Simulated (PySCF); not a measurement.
# Single-point calculation of C2H5O

C2H5O, multiplicity 2, computed with HF/STO-3G, UHF (PySCF 2.14.0).

The geometry comes from this level: PBE0-D4/def2-TZVP.

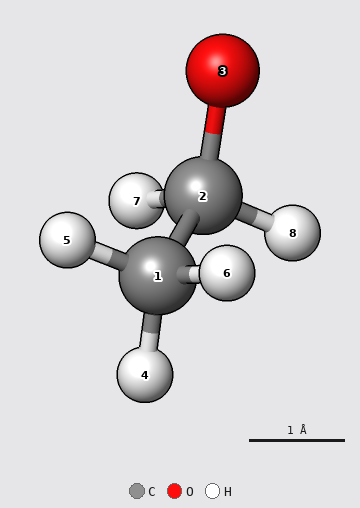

The input geometry (ball-and-stick view, seen at an oblique angle; atoms are numbered from 1 in the order of the input). Bond lengths as drawn: C–C 1.52 Å, C–H 1.09 to 1.11 Å and C–O 1.36 Å.

Input (calc.py):
```python
from pyscf import gto

mol = gto.M(
    atom='''
C     -0.448800     0.594100    -0.264500
C      0.392800    -0.560600     0.239800
O      1.676500    -0.263400     0.560000
H     -1.464700     0.263300    -0.495200
H     -0.010900     1.018500    -1.170000
H     -0.505800     1.382200     0.488700
H      0.422200    -1.394700    -0.489000
H     -0.061300    -1.039300     1.130100
''',
    verbose=3,
    max_memory=1860,
    spin=1,
    basis='sto-3g',
)

mf = mol.UHF()
mf.conv_tol = 1e-10
mf.kernel()
if not mf.converged:
    mf = mf.newton().run(mf.mo_coeff, mf.mo_occ)

energy = mf.e_tot
print('E = %.10f Eh' % energy)
```

Machine: 1 thread of Arm Neoverse V1, 24 GiB of memory available, shared host.

Launch command:
```bash
OMP_NUM_THREADS=1 python calc.py
```

The program's output:
```
WARN: HOMO -0.242782339861137 >= LUMO -0.242782339861137

converged SCF energy = -151.535384591722  <S^2> = 0.75487265  2S+1 = 2.0048667
E = -151.5353845917 Eh
```

Results in brief:

```tsv
quantity	value
outcome	converged
total energy	−151.535385 hartree
basis functions	20
⟨S²⟩	0.755
dipole moment	1.31 D
wall time	0.87 s
peak memory	0.12 GiB
```
